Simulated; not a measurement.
# Pt(100) / 2 layers LiF / Pt(100): current against voltage

How much leaks through the barrier in Pt(100) / 2 layers LiF / Pt(100)?

Calculated with an electronic-structure code; plane-wave DFT, PBE+D3(BJ), PAW files; relaxation of a short slab with its lowest layers held; PAW set soft_1, in the first sound run; inputs show where later runs differ.

## 1. Set-up

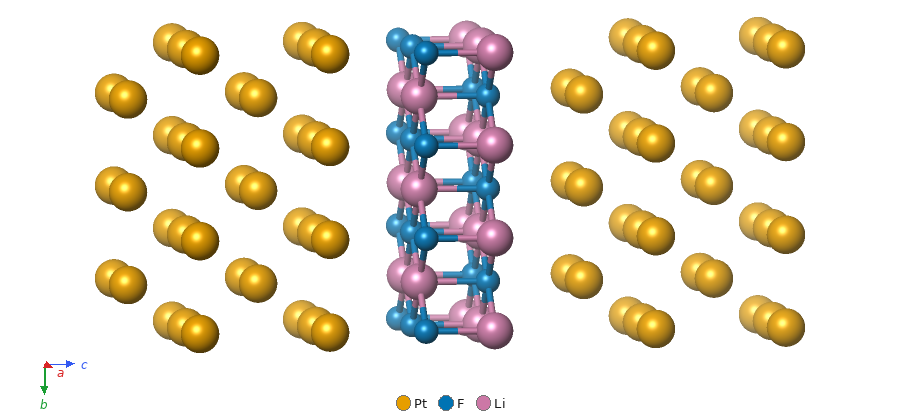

The starting structure, seen from the side, with the c axis across the page (platinum orange, fluorine blue, lithium pink). 2×3×1 cells are drawn. Some periodic images of atoms are drawn too.

The cell holds 12 atoms: 8 Pt, 2 F and 2 Li. Cell: a = 2.773 Å, b = 2.773 Å, c = 34.632 Å, α = 90.0°, β = 90.0°, γ = 90.0°. It derives from LiF and Pt. Vacuum lies along c.

Coordinates:

```cif
data_structure
_symmetry_space_group_name_H-M 'P 1'
_symmetry_Int_Tables_number 1
_cell_length_a 2.7731
_cell_length_b 2.7731
_cell_length_c 34.6319
_cell_angle_alpha 90.000
_cell_angle_beta 90.000
_cell_angle_gamma 90.000
_cell_volume 266.33
loop_
_atom_site_label
_atom_site_type_symbol
_atom_site_fract_x
_atom_site_fract_y
_atom_site_fract_z
_atom_site_occupancy
Pt1 Pt 0.50000 0.50000 0.17325 1
Pt2 Pt 0.00000 0.00000 0.22987 1
Pt3 Pt 0.50000 0.50000 0.28649 1
Pt4 Pt 0.00000 0.00000 0.34311 1
F5 F 0.00000 0.00000 0.42685 1
Li6 Li 0.50000 0.50000 0.42685 1
F7 F 0.50000 0.50000 0.48652 1
Li8 Li 0.00000 0.00000 0.48652 1
Pt9 Pt 0.50000 0.50000 0.57026 1
Pt10 Pt 0.00000 0.00000 0.62688 1
Pt11 Pt 0.50000 0.50000 0.68350 1
Pt12 Pt 0.00000 0.00000 0.74012 1
```

## 2. Relaxing the junction's middle

The distances at the junction aren't known in advance. A short slab of four layers a side finds them cheaply; its lowest layers are held. D3(BJ) dispersion is added in case the barrier binds weakly; it also acts between the metal's atoms, where it tends to overbind.

The input, input.yaml:

```yaml
crystal:
  lattice:
    - [2.7731313745, 0.0, 0.0]
    - [0.0, 2.7731313745, 0.0]
    - [0.0, 0.0, 34.6318842674]
  atoms:
    - { symbol: Pt, position: [0.5, 0.5, 0.1732507522] }
    - { symbol: Pt, position: [0.0, 0.0, 0.2298719856] }
    - { symbol: Pt, position: [0.5, 0.5, 0.2864932189] }
    - { symbol: Pt, position: [0.0, 0.0, 0.3431144522] }
    - { symbol: F, position: [0.0, 0.0, 0.4268523158] }
    - { symbol: Li, position: [0.5, 0.5, 0.4268523158] }
    - { symbol: F, position: [0.5, 0.5, 0.4865223081] }
    - { symbol: Li, position: [0.0, 0.0, 0.4865223081] }
    - { symbol: Pt, position: [0.5, 0.5, 0.5702601717] }
    - { symbol: Pt, position: [0.0, 0.0, 0.626881405] }
    - { symbol: Pt, position: [0.5, 0.5, 0.6835026383] }
    - { symbol: Pt, position: [0.0, 0.0, 0.7401238717] }
kpoints:
  mp_grid: { grid: [9, 9, 1] }
hamiltonian:
  xc: pbe
  dispersion: d3bj
  pseudopotentials: { kind: paw, paw: { folder: soft_1 } }
scf:
  occupations: { method: fermi_dirac, width: 0.1 }
relax:
  f_tol: 0.03
  max_steps: 80
  constraints: [{ sites: [0, 1] }]
output:
  write_potential: true
  write_density: true
  volumetric_format: npy
```

The run is started by

```sh
dft run input.yaml --threads 4 --pin off --max-ram 15360MiB --backend cpu --events-out ev --progress --plain --runs-dir out
```

Numbers of over 12 decimals in the logs are rounded to 6 here.

Log:

```text
Warning: crystal.symmetry: narrowed to the stabiliser of the relax constraints — unitary ops 16 → 8; lowered at sites 0, 1, 10, 11 (the operations that carried what is held of a site onto what its image site leaves free; the constrained walk keeps no symmetry that its constraints do not admit)
Engine: dft, aarch64-unknown-linux-gnu
Pseudopotentials: kind: paw
Pseudopotential: Pt, paw, valence charge 18, recommended cutoff 420 eV (normal), soft_1/Pt.paw
Pseudopotential: F, paw, valence charge 7, recommended cutoff 420 eV (normal), soft_1/F.paw
Pseudopotential: Li, paw, valence charge 3, recommended cutoff 420 eV (normal), soft_1/Li.paw
Functional definition: PBE
  parameter kappa = 0.804
  parameter beta = 0.066725
  exchange = pbe_x(kappa = kappa, mu = beta*pi^2/3)
  correlation = pbe_c(beta = beta)
Crystal: 12 atoms, lattice volume = 266.328 Å³
Basis set: ecut = 420 eV, 5319 PW (Γ), exchange–correlation on 40×40×480 points (8 copies of the dense FFT grid, shifted against one another)
Bands: 99, of which v1, the nominal top of the filled ones, is band 82 counted from 1 (81 counted from 0)
Symmetry: 8 space group operations
k-points: 15 of 81
Non-local potential: Pt, projectors of the file, l = 0: 3, l = 1: 2, l = 2: 2, l = 3: 1
Non-local potential: F, projectors of the file, l = 0: 2, l = 1: 2, l = 2: 1
Non-local potential: Li, projectors of the file, l = 0: 3, l = 1: 2, l = 2: 1
PAW form: soft (Blöchl's): semilocal exchange-correlation on the pseudo side does not see the compensation charge
PAW one-centre angular grid: Pt, 590 points (default); XC on 64 Gauss nodes
PAW one-centre angular grid: F, 110 points (default); XC on 64 Gauss nodes
PAW one-centre angular grid: Li, 110 points (default); XC on 96 Gauss nodes
Initial density: superposition of atomic densities (neutral atoms: chi_scale 0, normalization atom)
Initial wavefunctions: pseudopotential atomic-orbital guess
Functional: x = pbe(κ = 0.804, μ = 0.219515), c = pbe(β = 0.066725)
SCF iter   1: F=—  HF=-102238.441709 eV  |F-HF|=—  |Δ(HF+E_count)|=         —  Δρ=8.19e-2  dr2=4.59e1  ethr=3.10e-3  ⟨swp⟩=7.0  Hψ=5899  notcnv=0  defer=17
preconditioner: auto → LDOS  [metal: Δε(μ)=0.067 eV  Ē_g=8.098 eV  σ=0.100 eV  W_gap=0.16  n_scr=78 (ndim 8)  ℏωp=21.8 eV  f_vac=0.343  D(μ)=11.43/eV (n_scr^D=98)  β→1.0]
SCF iter   2: F=—  HF=-102236.574390 eV  |F-HF|=—  |Δ(HF+E_count)|=    1.87e0  Δρ=8.90e-2  dr2=1.67e1  ethr=3.10e-3  ⟨swp⟩=3.7  Hψ=3841  notcnv=0  defer=62
SCF iter   3: F=—  HF=-102232.303320 eV  |F-HF|=—  |Δ(HF+E_count)|=    4.27e0  Δρ=1.82e-2  dr2=1.78e0  ethr=3.10e-3  ⟨swp⟩=2.8  Hψ=2982  notcnv=0  defer=84
SCF iter   4: F=—  HF=-102232.114851 eV  |F-HF|=—  |Δ(HF+E_count)|=   1.88e-1  Δρ=7.08e-3  dr2=4.87e-1  ethr=1.09e-3  ⟨swp⟩=2.1  Hψ=2598  notcnv=0  defer=84
SCF iter   5: F=—  HF=-102232.088280 eV  |F-HF|=—  |Δ(HF+E_count)|=   2.66e-2  Δρ=3.13e-3  dr2=8.34e-2  ethr=2.97e-4  ⟨swp⟩=1.7  Hψ=1730  notcnv=0  defer=87
SCF iter   6: F=—  HF=-102232.085775 eV  |F-HF|=—  |Δ(HF+E_count)|=   2.51e-3  Δρ=1.34e-3  dr2=1.25e-2  ethr=5.08e-5  ⟨swp⟩=2.1  Hψ=1848  notcnv=0  defer=85
SCF iter   7: F=—  HF=-102232.084471 eV  |F-HF|=—  |Δ(HF+E_count)|=   1.30e-3  Δρ=4.53e-4  dr2=1.77e-3  ethr=7.63e-6  ⟨swp⟩=2.0  Hψ=2238  notcnv=0  defer=82
SCF iter   8: F=—  HF=-102232.084316 eV  |F-HF|=—  |Δ(HF+E_count)|=   1.55e-4  Δρ=2.07e-4  dr2=1.76e-4  ethr=1.08e-6  ⟨swp⟩=2.0  Hψ=2098  notcnv=0  defer=82
SCF iter   9: F=—  HF=-102232.084311 eV  |F-HF|=—  |Δ(HF+E_count)|=   5.23e-6  Δρ=6.07e-5  dr2=6.12e-5  ethr=1.07e-7  ⟨swp⟩=3.2  Hψ=2458  notcnv=0  defer=82
SCF iter  10: F=-102232.084308 eV  HF=-102232.084311 eV  |F-HF|=2.91e-6  |Δ(HF+E_count)|=   1.34e-7  Δρ=1.80e-5  dr2=4.35e-6  ethr=1.37e-8  ⟨swp⟩=12.1  Hψ=13593  notcnv=0
SCF 1 converged in 10 iterations: F = -102232.084308 eV  dr2 = 4.35e-6
  Residual-converged pass: ⟨swp⟩=1.0  Hψ=1545  notcnv=0  max |occ|·‖R‖ = 7.0e-9 eV (tolerance 1.0e-8 eV)  dr2=4.35e-6  dr2_onsite=1.83e-8  max |Δocc| = 4.1e-11
  greatest PAW one-centre occupation: 1.000 electrons in one spin orbital (limit 2), on the Pt atom at site 9 (counted from 0), in its partial waves of l = 0
relax step   1: F+E_penalty+E_count = -102232.08430789 eV  Δ(F+E_penalty+E_count) = +0.000e0 eV  max|allowed force component| = 1.082e-1 eV/Å  Δτ_max = 0.0000 Å  (10 SCF iters, dr2 threshold 2.25e-5 eV, accepted)
Initial density: handed on by an earlier stage of this run
Initial wavefunctions: those handed on with the density
SCF iter   1: F=—  HF=-102232.192095 eV  |F-HF|=—  |Δ(HF+E_count)|=         —  Δρ=1.55e-2  dr2=5.89e0  ethr=3.10e-3  ⟨swp⟩=5.8  Hψ=4063  notcnv=0  defer=35
preconditioner: auto → LDOS  [metal: Δε(μ)=0.012 eV  Ē_g=8.880 eV  σ=0.100 eV  W_gap=0.03  n_scr=78 (ndim 8)  ℏωp=22.3 eV  f_vac=0.351  D(μ)=14.66/eV (n_scr^D=134)  β→1.0]
SCF iter   2: F=—  HF=-102232.139498 eV  |F-HF|=—  |Δ(HF+E_count)|=   5.26e-2  Δρ=5.82e-3  dr2=2.62e-1  ethr=3.10e-3  ⟨swp⟩=2.0  Hψ=1809  notcnv=0  defer=72
SCF iter   3: F=—  HF=-102232.109420 eV  |F-HF|=—  |Δ(HF+E_count)|=   3.01e-2  Δρ=3.81e-3  dr2=5.34e-2  ethr=1.60e-4  ⟨swp⟩=2.7  Hψ=2812  notcnv=0  defer=82
SCF iter   4: F=—  HF=-102232.097575 eV  |F-HF|=—  |Δ(HF+E_count)|=   1.18e-2  Δρ=5.63e-4  dr2=3.09e-3  ethr=3.26e-5  ⟨swp⟩=2.3  Hψ=2496  notcnv=0  defer=82
SCF iter   5: F=—  HF=-102232.097270 eV  |F-HF|=—  |Δ(HF+E_count)|=   3.05e-4  Δρ=2.91e-4  dr2=5.52e-4  ethr=1.88e-6  ⟨swp⟩=2.7  Hψ=2310  notcnv=0  defer=82
SCF iter   6: F=—  HF=-102232.097245 eV  |F-HF|=—  |Δ(HF+E_count)|=   2.55e-5  Δρ=1.62e-4  dr2=1.68e-4  ethr=3.37e-7  ⟨swp⟩=2.0  Hψ=1906  notcnv=0  defer=82
SCF iter   7: F=—  HF=-102232.097242 eV  |F-HF|=—  |Δ(HF+E_count)|=   3.36e-6  Δρ=8.36e-5  dr2=4.83e-5  ethr=1.03e-7  ⟨swp⟩=1.9  Hψ=1682  notcnv=0  defer=82
SCF iter   8: F=—  HF=-102232.096934 eV  |F-HF|=—  |Δ(HF+E_count)|=   3.08e-4  Δρ=2.83e-5  dr2=7.96e-6  ethr=2.94e-8  ⟨swp⟩=2.0  Hψ=2146  notcnv=0  defer=77
SCF iter   9: F=—  HF=-102232.096934 eV  |F-HF|=—  |Δ(HF+E_count)|=   9.76e-8  Δρ=9.57e-6  dr2=9.57e-7  ethr=4.85e-9  ⟨swp⟩=2.0  Hψ=2095  notcnv=0  defer=77
SCF iter  10: F=-102232.096934 eV  HF=-102232.096934 eV  |F-HF|=1.57e-8  |Δ(HF+E_count)|=   3.08e-8  Δρ=3.29e-6  dr2=6.21e-8  ethr=6.10e-11  ⟨swp⟩=9.0  Hψ=11849  notcnv=0
SCF 2 converged in 10 iterations: F = -102232.096934 eV  dr2 = 6.21e-8
  greatest PAW one-centre occupation: 1.000 electrons in one spin orbital (limit 2), on the Pt atom at site 10 (counted from 0), in its partial waves of l = 0
relax step   2: F+E_penalty+E_count = -102232.09693366 eV  Δ(F+E_penalty+E_count) = -1.263e-2 eV  max|allowed force component| = 1.575e-1 eV/Å  Δτ_max = 0.1949 Å  (10 SCF iters, accepted)
iter 1 solved again at ethr=3.22e-4 eV; its pass at ethr=3.10e-3 eV (dr2=5.28e-1 eV) is discarded
SCF iter   1: F=—  HF=-102232.140170 eV  |F-HF|=—  |Δ(HF+E_count)|=         —  Δρ=8.32e-3  dr2=5.46e-1  ethr=3.22e-4  ⟨swp⟩=1.3  Hψ=4983  notcnv=0  defer=84
preconditioner: auto → LDOS  [metal: Δε(μ)=0.012 eV  Ē_g=8.885 eV  σ=0.100 eV  W_gap=0.03  n_scr=78 (ndim 8)  ℏωp=22.3 eV  f_vac=0.352  D(μ)=14.93/eV (n_scr^D=134)  β→1.0]
SCF iter   2: F=—  HF=-102232.125913 eV  |F-HF|=—  |Δ(HF+E_count)|=   1.43e-2  Δρ=4.31e-3  dr2=1.12e-1  ethr=3.22e-4  ⟨swp⟩=2.0  Hψ=2258  notcnv=0  defer=84
SCF iter   3: F=—  HF=-102232.107610 eV  |F-HF|=—  |Δ(HF+E_count)|=   1.83e-2  Δρ=1.82e-3  dr2=1.40e-2  ethr=6.83e-5  ⟨swp⟩=2.3  Hψ=2467  notcnv=0  defer=84
SCF iter   4: F=—  HF=-102232.104741 eV  |F-HF|=—  |Δ(HF+E_count)|=   2.87e-3  Δρ=2.98e-4  dr2=1.05e-3  ethr=8.56e-6  ⟨swp⟩=3.0  Hψ=2719  notcnv=0  defer=84
SCF iter   5: F=—  HF=-102232.104204 eV  |F-HF|=—  |Δ(HF+E_count)|=   5.37e-4  Δρ=1.53e-4  dr2=3.07e-4  ethr=6.37e-7  ⟨swp⟩=2.0  Hψ=2177  notcnv=0  defer=84
SCF iter   6: F=—  HF=-102232.104191 eV  |F-HF|=—  |Δ(HF+E_count)|=   1.22e-5  Δρ=8.56e-5  dr2=6.06e-5  ethr=1.87e-7  ⟨swp⟩=1.7  Hψ=1686  notcnv=0  defer=84
SCF iter   7: F=—  HF=-102232.104190 eV  |F-HF|=—  |Δ(HF+E_count)|=   1.85e-6  Δρ=4.58e-5  dr2=1.60e-5  ethr=3.70e-8  ⟨swp⟩=1.6  Hψ=1620  notcnv=0  defer=84
SCF iter   8: F=—  HF=-102232.104189 eV  |F-HF|=—  |Δ(HF+E_count)|=   3.07e-7  Δρ=1.92e-5  dr2=3.57e-6  ethr=9.75e-9  ⟨swp⟩=1.7  Hψ=1590  notcnv=0  defer=84
SCF iter   9: F=-102232.104189 eV  HF=-102232.104189 eV  |F-HF|=1.65e-8  |Δ(HF+E_count)|=   9.55e-8  Δρ=4.04e-6  dr2=8.95e-8  ethr=9.46e-10  ⟨swp⟩=11.1  Hψ=11445  notcnv=0
SCF 3 converged in 9 iterations: F = -102232.104189 eV  dr2 = 8.95e-8
relax step   3: F+E_penalty+E_count = -102232.10418928 eV  Δ(F+E_penalty+E_count) = -7.256e-3 eV  max|allowed force component| = 7.311e-2 eV/Å  Δτ_max = 0.1022 Å  (9 SCF iters, dr2 threshold 1.55e-6 eV, accepted)
[...]
relax step   4: F+E_penalty+E_count = -102232.10730223 eV  Δ(F+E_penalty+E_count) = -3.113e-3 eV  max|allowed force component| = 2.370e-2 eV/Å  Δτ_max = 0.1144 Å  (9 SCF iters, dr2 threshold 1.15e-6 eV, accepted)
iter 1 solved again at ethr=1.66e-10 eV; its pass at ethr=3.10e-3 eV (dr2=2.73e-7 eV) is discarded
SCF iter   1: F=—  HF=-102232.107494 eV  |F-HF|=—  |Δ(HF+E_count)|=         —  Δρ=6.25e-6  dr2=2.69e-7  ethr=1.66e-10  ⟨swp⟩=2.0  Hψ=3674  notcnv=0  defer=85
preconditioner: auto → LDOS  [metal: Δε(μ)=0.003 eV  Ē_g=8.897 eV  σ=0.100 eV  W_gap=0.01  n_scr=78 (ndim 8)  ℏωp=22.3 eV  f_vac=0.354  D(μ)=15.03/eV (n_scr^D=134)  β→1.0]
SCF iter   2: F=—  HF=-102232.107302 eV  |F-HF|=—  |Δ(HF+E_count)|=   1.92e-4  Δρ=7.13e-6  dr2=1.39e-7  ethr=1.64e-10  ⟨swp⟩=3.0  Hψ=2356  notcnv=0  defer=85
SCF iter   3: F=-102232.107302 eV  HF=-102232.107302 eV  |F-HF|=1.13e-8  |Δ(HF+E_count)|=   1.87e-8  Δρ=2.22e-6  dr2=3.67e-8  ethr=6.10e-11  ⟨swp⟩=10.1  Hψ=10416  notcnv=0
SCF 5 converged in 3 iterations: F = -102232.107302 eV  dr2 = 3.67e-8
relax step   5: F+E_penalty+E_count = -102232.10730232 eV  Δ(F+E_penalty+E_count) = -9.485e-8 eV  max|allowed force component| = 2.368e-2 eV/Å  Δτ_max = 0.0000 Å  (3 SCF iters, accepted)
NSCF: frozen V_eff on 15 k-points
the band table was solved once a step of the walk had ended and its energy, with any forces and stress, was formed, with the checks that follow a solve (7814 applications of the Hamiltonian). They found nothing against the state; the energy, forces and stress were not computed again (output.eigenvalues in the input reference)
WARN: The output density's exchange-correlation potential varies sharply where the density is thin. Do not read a vacuum level from v_tot or v_xc, or from such a field of the output density. On a cell that repeats whose density bears no net charge and no dipole along the vacuum's axis use v_es (v_loc + v_h of the components); under efield.dipole_correction with no amplitude use v_es + v_field, which holds any externa [...]
SCF converged after 3 iterations
Free energy (F): -102232.107302 eV
Harris-Foulkes:  -102232.107302 eV  (|F-HF|=1.13e-8)
Internal energy: -102231.639863 eV  (E = F + TS)
E sigma→0 (E₀):  -102231.873583 eV
Entropy (-TS):   -0.467439 eV (-38.953 meV/atom)
Fermi energy:    8.710309 eV
--- Per-component energies (eV) ---
  E_band       = -3238.412192
  E_kinetic    = 5203.223278
  E_local      = -236041.807758  (includes V_loc(G=0)·N_el)
  E_nonlocal   = 1767.320689
  E_hartree    = 115471.358628
  E_xc         = -2027.865025
  E_vxc        = -2387.647857  (∫ρ·V_xc dr)
  E_paw        = -76329.704086  (= ΣΔE_a)
  E_vpaw       = -2722.243026  (= ΣTr[D̂ρ^β])
  E_aug_tail   = 0.011212  (compensation charges beyond the density's cutoff)
  E_ewald      = 89731.383088
  E_disp       = -5.559889  (pairwise vdW)
  E_smearing   = -0.467439  (= −TS)
  E_closure    = 0.000000  (closes the sum)
  Σ components = -102232.107302   (vs F -102232.107302, Δ=0.00e0)
--- Forces (eV/Å), atoms counted from 1 ---
  atom   1  Pt     0.00000000     0.00000000     0.10956839
  atom   2  Pt     0.00000000     0.00000000    -0.11108749
  atom   3  Pt     0.00000000     0.00000000    -0.00729578
  atom   4  Pt    -0.00000000     0.00000000     0.00029373
  atom   5  F      0.00000000     0.00000000     0.01731943
  atom   6  Li    -0.00000000     0.00000000     0.02368117
  atom   7  F     -0.00000000     0.00000000    -0.01915579
  atom   8  Li    -0.00000000     0.00000000    -0.01094082
  atom   9  Pt    -0.00000000     0.00000000    -0.00137125
  atom  10  Pt    -0.00000000     0.00000000    -0.00663354
  atom  11  Pt     0.00000000     0.00000000     0.00227203
  atom  12  Pt    -0.00000000     0.00000000     0.00339982
  max |Σ_I F_I| component: 4.99e-5 eV/Å
--- Band table (eV; the first three rows and the last of 15) ---
  k-point 0: bands = [... 78 lower, 7.9949, 7.9949, 8.6404, 8.6463, 8.8328, 8.8365, 8.9512, 8.9512, ... 13 higher]
  k-point 1: bands = [... 78 lower, 8.3134, 8.3207, 8.3294, 8.3614, 8.3669, 8.3853, 8.6668, 8.6681, ... 13 higher]
  k-point 2: bands = [... 78 lower, 7.9706, 7.9765, 8.1333, 8.1357, 8.7169, 8.7314, 8.7337, 8.7582, ... 13 higher]
  k-point 14: bands = [... 78 lower, 9.3862, 9.3929, 9.5216, 9.5311, 11.0710, 11.0778, 12.6805, 12.6881, ... 13 higher]
--- Relaxed structure (5 steps of the walk, 5 accepted, 0 SCFs on fresh bases) ---
  F+E_penalty+E_count = -102232.10730232 eV   max|allowed force component| = 2.368e-2 eV/Å
  atoms:
    - { symbol: Pt, position: [0.5, 0.5, 0.173251] }
    - { symbol: Pt, position: [0.0, 0.0, 0.229872] }
    - { symbol: Pt, position: [0.5, 0.5, 0.286436] }
    - { symbol: Pt, position: [0, 0.0, 0.342896] }
    - { symbol: F, position: [0, 0.0, 0.421691] }
    - { symbol: Li, position: [0.5, 0.5, 0.420864] }
    - { symbol: F, position: [0.5, 0.5, 0.480255] }
    - { symbol: Li, position: [0, 0.0, 0.480951] }
    - { symbol: Pt, position: [0.5, 0.5, 0.559343] }
    - { symbol: Pt, position: [0, 0.0, 0.615832] }
    - { symbol: Pt, position: [0.5, 0.5, 0.672395] }
    - { symbol: Pt, position: [0, 0.0, 0.728567] }
```

The job ended after 50 s (4 threads of Arm Neoverse V2, shared host; peak memory 0.97 GiB).

Relaxation path:

```csv
step,energy less that of the first step (eV),largest force component (eV/Å)
1,0.0000,0.1082
2,-0.0126,0.1575
3,-0.0199,0.0731
4,-0.0230,0.0237
5,-0.0230,0.0237
```

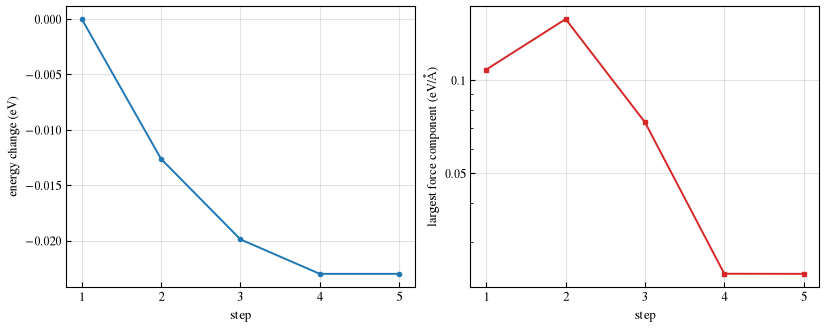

Energy and largest force along the relaxation.

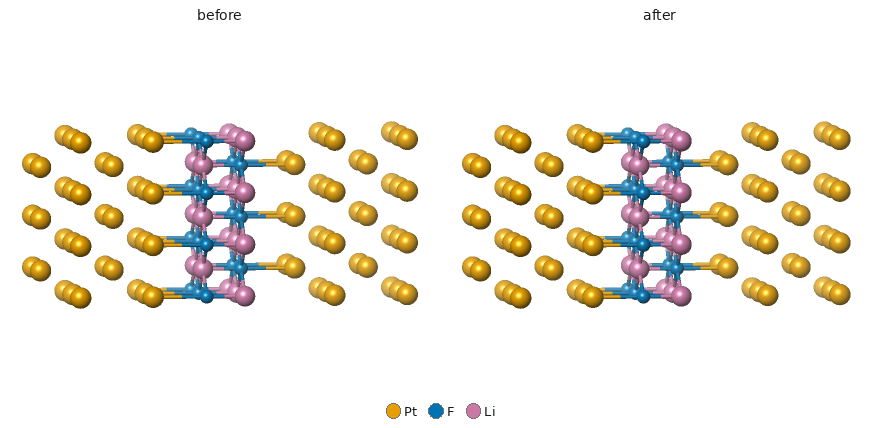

Before and after, at one scale.

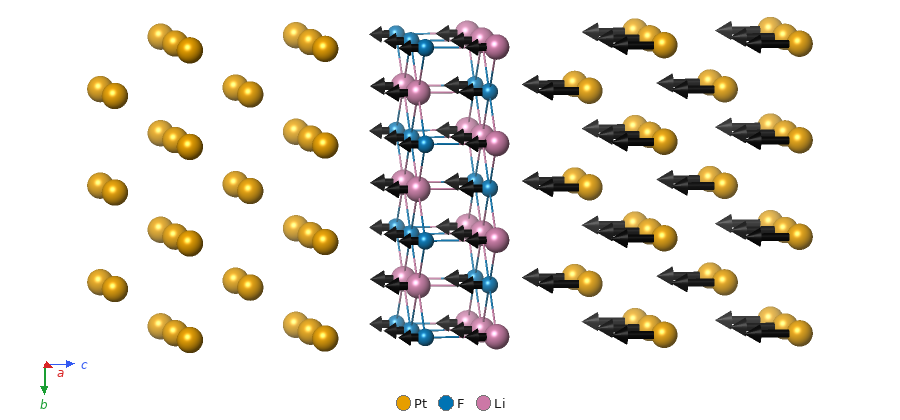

Displacements in the relaxation, exaggerated; the longest in the cell stands for 0.40 Å. 2×3×1 cells are drawn. Some periodic images of atoms are drawn too.

The atoms that moved most (Å):

```csv
atom,dx,dy,dz,length
Pt12,0.000,0.000,-0.400,0.400
Pt11,0.000,0.000,-0.385,0.385
Pt10,0.000,0.000,-0.383,0.383
Pt9,0.000,0.000,-0.378,0.378
F7,0.000,0.000,-0.217,0.217
Li6,0.000,0.000,-0.207,0.207
Li8,0.000,0.000,-0.193,0.193
F5,0.000,0.000,-0.179,0.179
```

Numbers from this step:

```
free energy             : -102232.1073 eV
energy at zero smearing : -102231.8736 eV
Fermi energy            : 8.710 eV
```

The largest force component on a free atom ends at 0.024 eV/Å, under the tolerance of 0.03, after 5 steps.

(Continued in part 2 of 2.)

[Logs are printed without paths, hosts, clocks, repeated set-up lines and the standing remarks that a program may print on its own settings, such as how far it seeks lower states.]

[Hosts, paths, dates, database ids (printed as entryN), source tags and the programs' standing remarks are cut or masked in the printed files.]
